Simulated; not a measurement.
# Geometry relaxation of BH₂BrCl₂

BH₂BrCl₂, computed with RKS PBE/def2-SVP.

The input holds or restrains some coordinates. It belongs to a series of runs on one base structure; here: pulled along the bonds that form and break, towards end A. Figures and captions count atoms from 1; the log counts them from 0 in places.

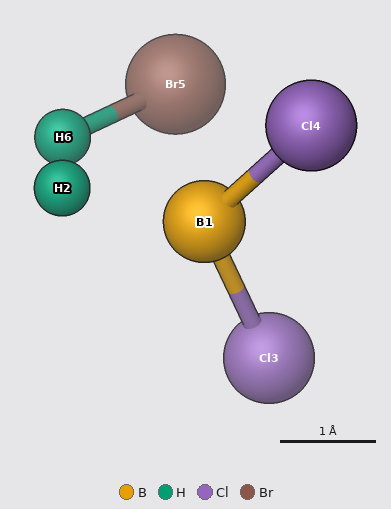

**Figure 1.** The input geometry (ball-and-stick view, seen at a tilt; atoms are numbered from 1 in the order of the input). Bond lengths as drawn: Br–H 1.66 Å and B–Cl 1.86 Å.

The input
```yaml
crystal:
  periodic: [false, false, false]
  atoms:
    - { symbol: B, position_ang: [0.0, 0.0, 0.0] }
    - { symbol: H, position_ang: [0.0, 0.0, 1.54] }
    - { symbol: Cl, position_ang: [1.6108, 0.0, -0.93] }
    - { symbol: Cl, position_ang: [-1.6108, 0.0, -0.93] }
    - { symbol: Br, position_ang: [0.0978, -2.2185, 0.7379] }
    - { symbol: H, position_ang: [0.0382, -0.8668, 1.7013] }
basis:
  gaussian: { orbitals: def2-SVP }
hamiltonian:
  xc: pbe
relax:
  f_tol: 0.15
  max_steps: 25
  restrain:
    - { distance: [0, 4], at: 3.24, k: 30.0 }
    - { distance: [5, 1], at: 1.86, k: 30.0 }
    - { distance: [0, 1], at: 1.19, k: 30.0 }
    - { distance: [5, 4], at: 1.55, k: 30.0 }
output:
  orbitals: {}
```

Hardware: 2 threads of Arm Neoverse V2, 24 GiB of memory available, shared host.

Run as:
```bash
dft run input.yaml --threads 2 --pin off --max-ram 3072MiB --backend cpu --events-out ev --progress --plain --runs-dir out
```

The program's output
```
The last accepted step is kept in [file] (removed where the run ends without a failure and the disk answers)
Engine: dft, aarch64-unknown-linux-gnu
Functional definition: PBE
  parameter kappa = 0.804
  parameter beta = 0.06672455060314922
  exchange = pbe_x(kappa = kappa, mu = beta*pi^2/3)
  correlation = pbe_c(beta = beta)
1005 factors; their error is unknown
mean field evaluation 1: about -95761.1084 eV, gradient 1.3e1 eV
mean field evaluation 2: about -95760.9483 eV, gradient 1.4e1 eV
mean field evaluation 4: about -95761.5415 eV, gradient 1.3e0 eV
mean field evaluation 8: about -95761.5468 eV, gradient 3.8e-2 eV
mean field evaluation 16: about -95761.4630 eV, gradient 3.7e-5 eV
mean field -95761.46301554 eV, -3519.1688563702 hartree, gradient 3.7e-5 eV, S^2 0.000000; 0 other end points of the search recorded, 0 dependent functions left out
the calculation of the forces begins
reference -95761.46304329 eV, -3519.1688573898 hartree; 38, 38 occupied and 54, 54 virtual orbitals, 1005 factors
relax step   1: F+E_penalty+E_count = -95761.46301554 eV  Δ(F+E_penalty+E_count) = +0.000e0 eV  max|allowed force component| = 3.376e0 eV/Å  E_restraint = 28.50338340 eV  max|allowed force component, restraints' pulls added| = 3.305e1 eV/Å  Δτ_max = 0.0000 Å  (27 SCF iters, accepted)
  distance B 0 - Br 4 = 2.3400 Å
  distance H 5 - H 1 = 0.8825 Å
  distance B 0 - H 1 = 1.5400 Å
  distance H 5 - Br 4 = 1.6610 Å
these checks for a lower state are left out or cut short: starts, cluster_reference, orbital_swaps, neighbouring_geometries, increment
1005 factors; their error is unknown
mean field -95762.23144148 eV, -3519.1970955025 hartree, gradient 1.4e-5 eV, S^2 0.000000; 0 other end points of the search recorded, 0 dependent functions left out
the calculation of the forces begins
reference -95762.23146963 eV, -3519.1970965371 hartree; 38, 38 occupied and 54, 54 virtual orbitals, 1005 factors
relax step   2: F+E_penalty+E_count = -95762.23144148 eV  Δ(F+E_penalty+E_count) = -7.684e-1 eV  max|allowed force component| = 2.377e0 eV/Å  E_restraint = 12.21657759 eV  max|allowed force component, restraints' pulls added| = 2.198e1 eV/Å  Δτ_max = 0.1978 Å  (33 SCF iters, accepted)
  distance B 0 - Br 4 = 2.6427 Å
  distance H 5 - H 1 = 1.2309 Å
  distance B 0 - H 1 = 1.4269 Å
  distance H 5 - Br 4 = 1.6262 Å
these checks for a lower state are left out or cut short: starts, cluster_reference, orbital_swaps, neighbouring_geometries, increment
1005 factors; their error is unknown
mean field evaluation 32: about -95762.8682 eV, gradient 2.7e-5 eV
mean field -95762.86818033 eV, -3519.2204952237 hartree, gradient 2.7e-5 eV, S^2 0.000000; 0 other end points of the search recorded, 0 dependent functions left out
the calculation of the forces begins
reference -95762.86820891 eV, -3519.2204962742 hartree; 38, 38 occupied and 54, 54 virtual orbitals, 1005 factors
relax step   3: F+E_penalty+E_count = -95762.86818033 eV  Δ(F+E_penalty+E_count) = -6.367e-1 eV  max|allowed force component| = 1.732e0 eV/Å  E_restraint = 2.82460504 eV  max|allowed force component, restraints' pulls added| = 9.681e0 eV/Å  Δτ_max = 0.1970 Å  (31 SCF iters, accepted)
  distance B 0 - Br 4 = 2.9164 Å
  distance H 5 - H 1 = 1.5858 Å
  distance B 0 - H 1 = 1.2819 Å
  distance H 5 - Br 4 = 1.5520 Å
these checks for a lower state are left out or cut short: starts, cluster_reference, orbital_swaps, neighbouring_geometries, increment
1005 factors; their error is unknown
mean field -95763.28892046 eV, -3519.2359571381 hartree, gradient 1.0e-5 eV, S^2 0.000000; 0 other end points of the search recorded, 0 dependent functions left out
the calculation of the forces begins
reference -95763.28894947 eV, -3519.2359582044 hartree; 38, 38 occupied and 54, 54 virtual orbitals, 1005 factors
relax step   4: F+E_penalty+E_count = -95763.28892046 eV  Δ(F+E_penalty+E_count) = -4.207e-1 eV  max|allowed force component| = 1.914e0 eV/Å  E_restraint = 0.06800525 eV  max|allowed force component, restraints' pulls added| = 2.640e0 eV/Å  Δτ_max = 0.1980 Å  (29 SCF iters, accepted)
  distance B 0 - Br 4 = 3.1874 Å
  distance H 5 - H 1 = 1.8710 Å
  distance B 0 - H 1 = 1.1829 Å
  distance H 5 - Br 4 = 1.5101 Å
these checks for a lower state are left out or cut short: starts, cluster_reference, orbital_swaps, neighbouring_geometries, increment
1005 factors; their error is unknown
mean field -95763.50124512 eV, -3519.2437599257 hartree, gradient 1.7e-5 eV, S^2 0.000000; 0 other end points of the search recorded, 0 dependent functions left out
the calculation of the forces begins
reference -95763.50127381 eV, -3519.2437609800 hartree; 38, 38 occupied and 54, 54 virtual orbitals, 1005 factors
relax step   5: F+E_penalty+E_count = -95763.50124512 eV  Δ(F+E_penalty+E_count) = -2.123e-1 eV  max|allowed force component| = 1.350e0 eV/Å  E_restraint = 0.02557154 eV  max|allowed force component, restraints' pulls added| = 9.165e-1 eV/Å  Δτ_max = 0.1998 Å  (31 SCF iters, accepted)
  distance B 0 - Br 4 = 3.2222 Å
  distance H 5 - H 1 = 1.8676 Å
  distance B 0 - H 1 = 1.1973 Å
  distance H 5 - Br 4 = 1.5143 Å
these checks for a lower state are left out or cut short: starts, cluster_reference, orbital_swaps, neighbouring_geometries, increment
1005 factors; their error is unknown
mean field -95763.53481335 eV, -3519.2449935355 hartree, gradient 8.3e-5 eV, S^2 0.000000; 0 other end points of the search recorded, 0 dependent functions left out
the calculation of the forces begins
reference -95763.53484210 eV, -3519.2449945917 hartree; 38, 38 occupied and 54, 54 virtual orbitals, 1005 factors
relax step   6: F+E_penalty+E_count = -95763.53481335 eV  Δ(F+E_penalty+E_count) = -3.357e-2 eV  max|allowed force component| = 1.231e0 eV/Å  E_restraint = 0.03270523 eV  max|allowed force component, restraints' pulls added| = 5.423e-2 eV/Å  Δτ_max = 0.0435 Å  (24 SCF iters, accepted)
  distance B 0 - Br 4 = 3.2464 Å
  distance H 5 - H 1 = 1.8609 Å
  distance B 0 - H 1 = 1.2014 Å
  distance H 5 - Br 4 = 1.5052 Å
1005 factors; their error is unknown
mean field evaluation 64: about -95763.5348 eV, gradient 1.2e-2 eV
```

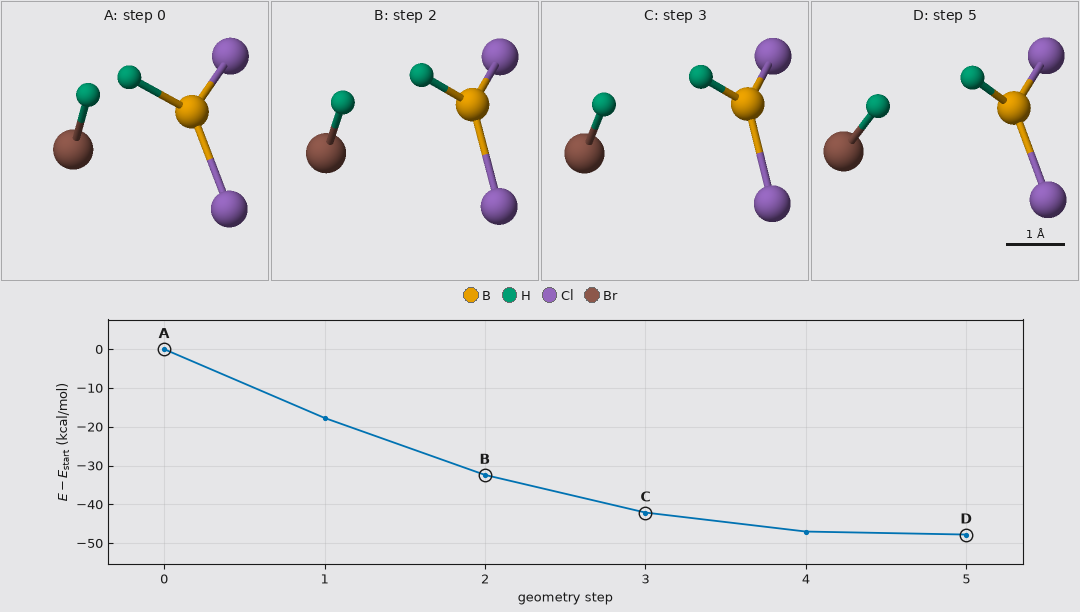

**Figure 2.** Frames of the restrained relaxation (ball-and-stick view, seen at a tilt) above the curves, on which the letters mark them (the first geometry is step 0 here and step 1 in the log).

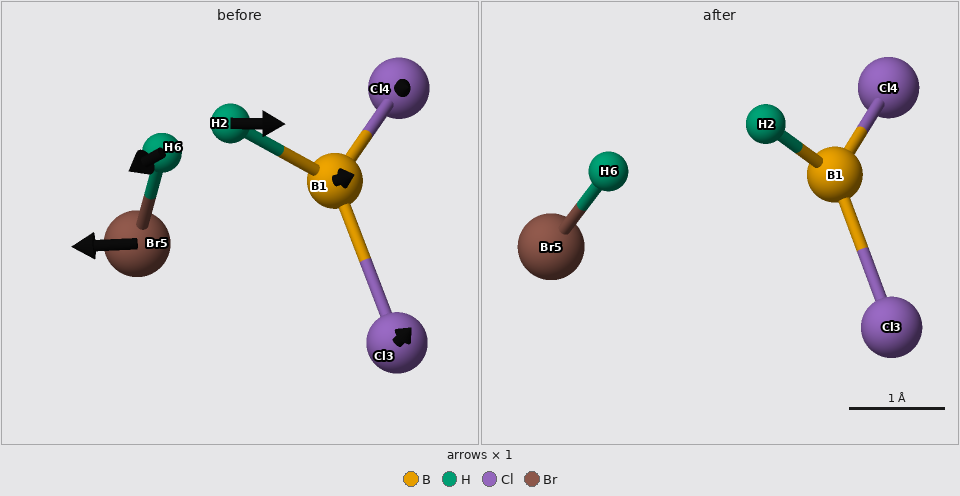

**Figure 3.** Before (left) and after (right) the restrained relaxation, at one scale (ball-and-stick view, seen at a tilt). The black arrows give the displacements, at true length. After 5 geometry steps the energy has fallen by 47.8 kcal/mol. Largest force component: 3.4 eV/Å at the start, 1.2 eV/Å at the end. Br5 moves most after the best rigid fit: 0.70 Å. Largest moves by element: Br 0.70 Å, H 0.58 Å, B 0.24 Å, Cl 0.24 Å. Among the contacts that change: B1–H2 1.540 → 1.201 Å, Br5–H6 1.661 → 1.505 Å, B1–Cl3 1.860 → 1.749 Å. New bonds form: B1–H2 (1.54 → 1.20 Å). (Atoms are counted from 1 in the order of the input.)

```
mean field -95763.53481335 eV, -3519.2449935355 hartree, gradient 8.3e-5 eV, S^2 0.000000; 1 other end points of the search recorded, 0 dependent functions left out
the calculation of the forces begins
reference -95763.53484210 eV, -3519.2449945917 hartree; 38, 38 occupied and 54, 54 virtual orbitals, 1005 factors
Total energy: -95763.53484210 eV, -3519.2449945917 hartree
Atom 0 at    -0.000602     0.238220    -0.057419 Å, force    -0.001519     0.136025    -0.418796 eV/Å
Atom 1 at     0.003398     0.401715     1.132748 Å, force    -0.000698     0.046049     0.306519 eV/Å
Atom 2 at     1.521374     0.238339    -0.919715 Å, force    -0.054229    -0.004829     0.017214 eV/Å
Atom 3 at    -1.531583     0.174786    -0.901099 Å, force     0.052782    -0.005999     0.017840 eV/Å
Atom 4 at     0.091770    -2.770168     1.159218 Å, force    -0.032070     1.059973     0.529113 eV/Å
Atom 5 at     0.051643    -1.368191     1.705468 Å, force     0.035735    -1.231219    -0.451890 eV/Å
Dipole moment:    -0.003830     0.143757     0.119887 e Å
```

Trajectory as extended XYZ (Å, eV, eV/Å), 6 frames, from step=1 to step=6
```
6
Properties=species:S:1:pos:R:3:forces:R:3 step=1 energy=-95761.46302
B     0.0000    0.0000    0.0000    0.0563  -1.9860  -0.5119
H     0.0000    0.0000    1.5400   -0.1247   3.3756  -1.6517
Cl    1.6108    0.0000   -0.9300   -1.4511   0.9260   1.0568
Cl   -1.6108    0.0000   -0.9300    1.5325   0.7177   1.1855
Br    0.0978   -2.2185    0.7379   -0.0883  -1.4928   0.0893
H     0.0382   -0.8668    1.7013    0.0752  -1.5404  -0.1681
6
Properties=species:S:1:pos:R:3:forces:R:3 step=2 energy=-95762.23144
B    -0.0044    0.1383    0.0090    0.0646  -1.3081   0.0978
H    -0.0071    0.1679    1.4356   -0.0227   1.1689  -2.3769
Cl    1.5981    0.0104   -0.9203   -1.5928   0.8095   1.0378
Cl   -1.5994    0.0084   -0.9202    1.5765   0.6762   1.0789
Br    0.1034   -2.3796    0.8043   -0.1045   0.3594   1.3327
H     0.0455   -1.0307    1.7109    0.0789  -1.7059  -1.1704
6
Properties=species:S:1:pos:R:3:forces:R:3 step=3 energy=-95762.86818
B    -0.0094    0.2815    0.0185    0.1150  -1.6038  -0.8672
H    -0.0127    0.3107    1.3000   -0.0006   0.8002  -1.3539
Cl    1.5754    0.0207   -0.9065   -1.5373   0.8884   0.9576
Cl   -1.5784    0.0174   -0.9071    1.4347   0.7917   0.9348
Br    0.1079   -2.5032    0.8772   -0.0890   0.8554   1.3507
H     0.0534   -1.2123    1.7370    0.0773  -1.7319  -1.0220
6
Properties=species:S:1:pos:R:3:forces:R:3 step=4 energy=-95763.28892
B    -0.0129    0.3589   -0.0299    0.1632  -1.4845  -1.9136
H    -0.0119    0.3828    1.1527   -0.0061   0.6559   0.6587
Cl    1.5515    0.1024   -0.9068   -1.0791   0.6367   0.5694
Cl   -1.5608    0.0929   -0.9073    0.9245   0.5854   0.5054
Br    0.1111   -2.6524    1.0073   -0.0587   0.9244   0.9178
H     0.0590   -1.3701    1.8031    0.0561  -1.3178  -0.7377
6
Properties=species:S:1:pos:R:3:forces:R:3 step=5 energy=-95763.50125
B    -0.0064    0.2079   -0.0376    0.0451   0.3779  -0.8770
H    -0.0063    0.4366    1.1377    0.0037  -0.0717   0.4382
Cl    1.5288    0.2133   -0.9070   -0.3473  -0.0800   0.1901
Cl   -1.5431    0.1923   -0.8986    0.3007  -0.0930   0.1650
Br    0.1149   -2.7809    1.1603   -0.0675   1.2173   0.5206
H     0.0482   -1.3545    1.6643    0.0653  -1.3503  -0.4370
6
Properties=species:S:1:pos:R:3:forces:R:3 step=6 energy=-95763.53481
B    -0.0006    0.2382   -0.0574   -0.0015   0.1360  -0.4188
H     0.0034    0.4017    1.1327   -0.0007   0.0460   0.3065
Cl    1.5214    0.2383   -0.9197   -0.0542  -0.0048   0.0172
Cl   -1.5316    0.1748   -0.9011    0.0528  -0.0060   0.0178
Br    0.0918   -2.7702    1.1592   -0.0321   1.0600   0.5291
H     0.0516   -1.3682    1.7055    0.0357  -1.2312  -0.4519
```

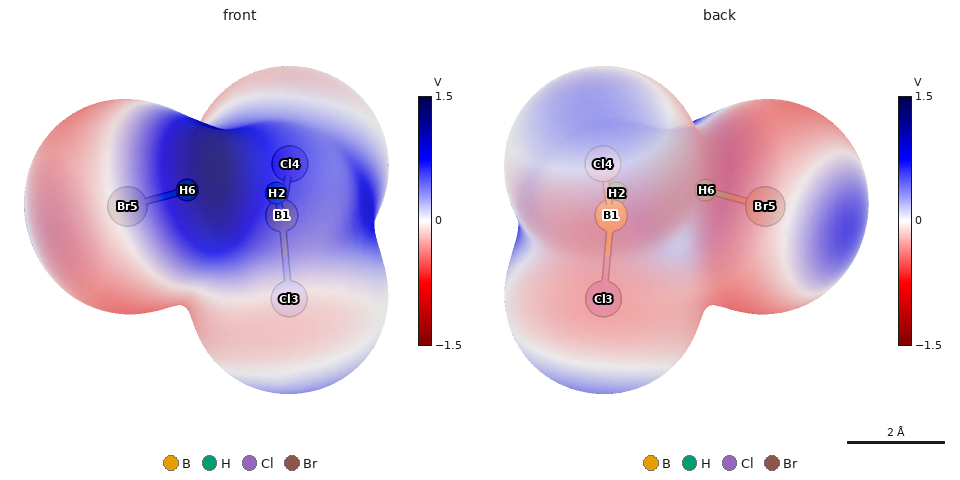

**Figure 4.** The electrostatic potential painted on the density surface at 0.001 e/bohr³, seen at a tilt and from behind; the colour scale runs from red (negative) to blue (positive).

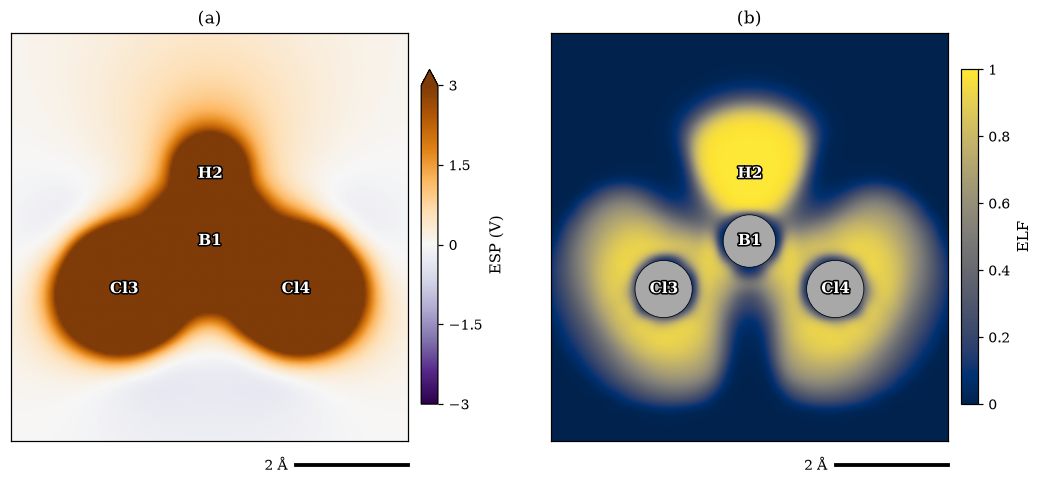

**Figure 5.** (a) molecular electrostatic potential; (b) ELF on the plane of atoms Cl3, B1 and Cl4. Grey discs, where drawn, cover atomic cores. Atoms in the plane: B, H and Cl. B–Cl (1.75 Å): the ELF peaks at about 0.90 between the atoms, which marks a polar covalent bond.

Key numbers

| quantity | value |
| --- | --- |
| outcome | converged under the restraints of the input |
| total energy | −95763.5348 eV |
| mean-field energy | −95763.5348 eV |
| largest force (length of the vector) at the end, held atoms and coordinates included | 1.312 eV/Å |
| wall time | 9.8 s (CPU time 19 s) |
| peak memory | 0.13 GiB |
